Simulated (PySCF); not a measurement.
## GaHClO: property calculation

GaHClO, multiplicity 2, SMILES [O][GaH][Cl], computed with HF/ma-def2-SVP, UHF (PySCF 2.14.0).

The geometry comes from this level: PBE0-D4/def2-TZVP.

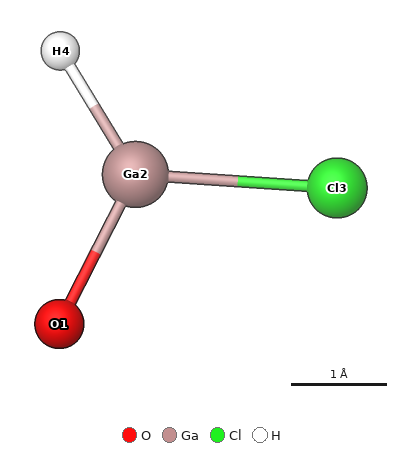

Fig. 1: The structure (ball-and-stick view, seen at a tilt; atoms are numbered from 1 in the order of the input). Sticks mark near contacts.

The input (job.py)
```python
# [O][GaH][Cl]
from pyscf import gto

system = gto.M(
    atom='''
O     -3.287746    -0.222421    -0.401000
Ga     0.058393     0.272687    -0.115651
Cl     1.985535    -2.942870     1.339438
H      1.348698     2.778842    -0.861148
''',
    spin=1,
    unit='bohr',
    basis='ma-def2-svp',
    verbose=3,
    charge=0,
    max_memory=1860,
)

mf = system.UHF()
mf.conv_tol = 1e-10
mf.kernel()
if not mf.converged:
    mf = mf.newton().run(mf.mo_coeff, mf.mo_occ)

energy = mf.e_tot
print('E(%s) = %.9f' % ('HF', energy))
mf.analyze()
quad = mf.quad_moment()
```

Command:
```bash
OMP_NUM_THREADS=1 python job.py
```

Output
```
WARN: HOMO -0.380271250374447 >= LUMO -0.380271250374447

converged SCF energy = -2457.77429250549  <S^2> = 0.75904165  2S+1 = 2.0090213
E(HF) = -2457.774292505
**** MO energy ****
                             alpha | beta                alpha | beta
MO #1   energy= -378.848686351489  | -378.848919896944  occ= 1 | 1
MO #2   energy= -104.803758422545  | -104.803626019494  occ= 1 | 1
MO #3   energy= -48.2178114064484  | -48.2175839365944  occ= 1 | 1
MO #4   energy= -42.5600341806275  | -42.5600184113246  occ= 1 | 1
MO #5   energy= -42.5571052533258  | -42.5567114019692  occ= 1 | 1
MO #6   energy= -42.5561121004941  | -42.5558210441834  occ= 1 | 1
MO #7   energy= -20.6197219750729  | -20.5779323152027  occ= 1 | 1
MO #8   energy= -10.5657275778724  | -10.56558782758    occ= 1 | 1
MO #9   energy= -8.04028308768291  | -8.03979992842275  occ= 1 | 1
MO #10  energy= -8.03791035195312  | -8.03786430516428  occ= 1 | 1
MO #11  energy= -8.03773869762743  | -8.03759206657977  occ= 1 | 1
MO #12  energy= -6.4615795274892   | -6.46152800963208  occ= 1 | 1
MO #13  energy= -4.55994945484186  | -4.56003456754885  occ= 1 | 1
MO #14  energy= -4.55622662127918  | -4.55561389102087  occ= 1 | 1
MO #15  energy= -4.55375408767349  | -4.55338382783061  occ= 1 | 1
MO #16  energy= -1.34760255496689  | -1.28563074629637  occ= 1 | 1
MO #17  energy= -1.27478933067945  | -1.27368188211805  occ= 1 | 1
MO #18  energy= -1.26986629713084  | -1.26997072714661  occ= 1 | 1
MO #19  energy= -1.26642928639203  | -1.26609635251891  occ= 1 | 1
MO #20  energy= -1.26614820936459  | -1.26309250796908  occ= 1 | 1
MO #21  energy= -1.23905554744674  | -1.13518063995432  occ= 1 | 1
MO #22  energy= -1.08345285043835  | -1.08002999724856  occ= 1 | 1
MO #23  energy= -0.649961414105042 | -0.623341074241409 occ= 1 | 1
MO #24  energy= -0.64079328143797  | -0.518635344484661 occ= 1 | 1
MO #25  energy= -0.553027157103463 | -0.50897583802662  occ= 1 | 1
MO #26  energy= -0.547986106471803 | -0.50177109554719  occ= 1 | 1
MO #27  energy= -0.503169979717524 | -0.474116332845548 occ= 1 | 1
MO #28  energy= -0.478806841851648 | -0.462624649650935 occ= 1 | 1
MO #29  energy= -0.467708390873163 | 0.0285017210810978 occ= 1 | 0
MO #30  energy= 0.0275496063961844 | 0.0332869243603251 occ= 0 | 0
MO #31  energy= 0.0355213695752608 | 0.0385353182889885 occ= 0 | 0
MO #32  energy= 0.0486994613555636 | 0.0533120334968391 occ= 0 | 0
MO #33  energy= 0.0525190008731777 | 0.07858598891278   occ= 0 | 0
MO #34  energy= 0.0861425050904656 | 0.0856724462639109 occ= 0 | 0
MO #35  energy= 0.118714136738778  | 0.123390835374718  occ= 0 | 0
MO #36  energy= 0.162146790319083  | 0.169993891768379  occ= 0 | 0
MO #37  energy= 0.208266308572891  | 0.208317797754459  occ= 0 | 0
MO #38  energy= 0.238093151589716  | 0.239059917049369  occ= 0 | 0
MO #39  energy= 0.24568903505349   | 0.245715158759698  occ= 0 | 0
MO #40  energy= 0.250346741296315  | 0.252549185261749  occ= 0 | 0
MO #41  energy= 0.253716589095236  | 0.287967693388648  occ= 0 | 0
MO #42  energy= 0.298976696826151  | 0.308193836088212  occ= 0 | 0
MO #43  energy= 0.302794093589083  | 0.308949299773881  occ= 0 | 0
MO #44  energy= 0.314082497936491  | 0.319298302392742  occ= 0 | 0
MO #45  energy= 0.341295278897255  | 0.387195796265771  occ= 0 | 0
MO #46  energy= 0.405334287967354  | 0.411337200661605  occ= 0 | 0
MO #47  energy= 0.444367841093115  | 0.442657767657416  occ= 0 | 0
MO #48  energy= 0.459969858173322  | 0.462935778583006  occ= 0 | 0
MO #49  energy= 0.490869353447136  | 0.494240880356336  occ= 0 | 0
MO #50  energy= 0.495205328215419  | 0.494267337162554  occ= 0 | 0
MO #51  energy= 0.565054606082881  | 0.563225635744657  occ= 0 | 0
MO #52  energy= 0.590431772603836  | 0.599800228727045  occ= 0 | 0
MO #53  energy= 0.680440341921881  | 0.685750381189317  occ= 0 | 0
MO #54  energy= 0.81254311035014   | 0.819349818681169  occ= 0 | 0
MO #55  energy= 0.972011071997813  | 0.975437665722559  occ= 0 | 0
MO #56  energy= 1.01938787399776   | 1.01999356032602   occ= 0 | 0
MO #57  energy= 1.0363271400075    | 1.03660265738584   occ= 0 | 0
MO #58  energy= 1.05007975799036   | 1.05141324737823   occ= 0 | 0
MO #59  energy= 1.12711291949687   | 1.12786994281277   occ= 0 | 0
MO #60  energy= 1.20943529977957   | 1.22333046037258   occ= 0 | 0
MO #61  energy= 1.29186504318703   | 1.29379147916475   occ= 0 | 0
MO #62  energy= 1.38346873459186   | 1.38381489764636   occ= 0 | 0
MO #63  energy= 1.39991996166594   | 1.41562767937868   occ= 0 | 0
MO #64  energy= 1.48981458190461   | 1.51618947391671   occ= 0 | 0
MO #65  energy= 1.51297793858915   | 1.55601918414629   occ= 0 | 0
MO #66  energy= 1.52710960673975   | 1.58703350813921   occ= 0 | 0
MO #67  energy= 1.58555457229026   | 1.65322413637717   occ= 0 | 0
MO #68  energy= 1.7709224809201    | 1.80514694686654   occ= 0 | 0
MO #69  energy= 2.350614062787     | 2.3505861699905    occ= 0 | 0
MO #70  energy= 2.37189573121037   | 2.37895087933355   occ= 0 | 0
MO #71  energy= 2.38035530027913   | 2.38143516131583   occ= 0 | 0
MO #72  energy= 2.45786187350001   | 2.45818838138456   occ= 0 | 0
MO #73  energy= 2.50785810804981   | 2.50916592059882   occ= 0 | 0
MO #74  energy= 2.90643071884512   | 3.02861897588163   occ= 0 | 0
MO #75  energy= 2.91778282171669   | 3.03936722975961   occ= 0 | 0
MO #76  energy= 2.99828705359404   | 3.04275196257073   occ= 0 | 0
MO #77  energy= 3.01934605353072   | 3.11357512929968   occ= 0 | 0
MO #78  energy= 3.45184277438165   | 3.49577240844919   occ= 0 | 0

To work with the spin densities directly, `use mulliken_meta_spin()` only printing them here.

 ** Mulliken spin pop alpha/beta on meta-lowdin orthogonal AOs **
 ** Mulliken Spin Density (per atom)  **
spin density of  0 O =      1.04571
spin density of  1 Ga =     -0.06073
spin density of  2 Cl =      0.00812
spin density of  3 H =      0.00690
 ** Mulliken pop alpha/beta on meta-lowdin orthogonal AOs **
 ** Mulliken atomic charges   ( Nelec_alpha | Nelec_beta ) **
charge of  0O =     -0.47453  (     4.76012      3.71441 )
charge of  1Ga =      0.91256  (    15.01336     15.07409 )
charge of  2Cl =     -0.34041  (     8.67427      8.66615 )
charge of  3H =     -0.09761  (     0.55226      0.54536 )
Dipole moment(X, Y, Z, Debye):  1.29008,  1.98604, -0.55054
Traceless quadrupole moment (Debye*A):
```

Summary

| quantity | value |
| --- | --- |
| outcome | converged |
| total energy | −2457.774293 hartree |
| basis functions | 78 |
| ⟨S²⟩ | 0.759 |
| dipole moment | 2.43 D |
| hardware | 1 thread of Arm Neoverse V1, 24 GiB of memory available, shared host |
| wall time | 2.7 s |
| peak memory | 0.15 GiB |
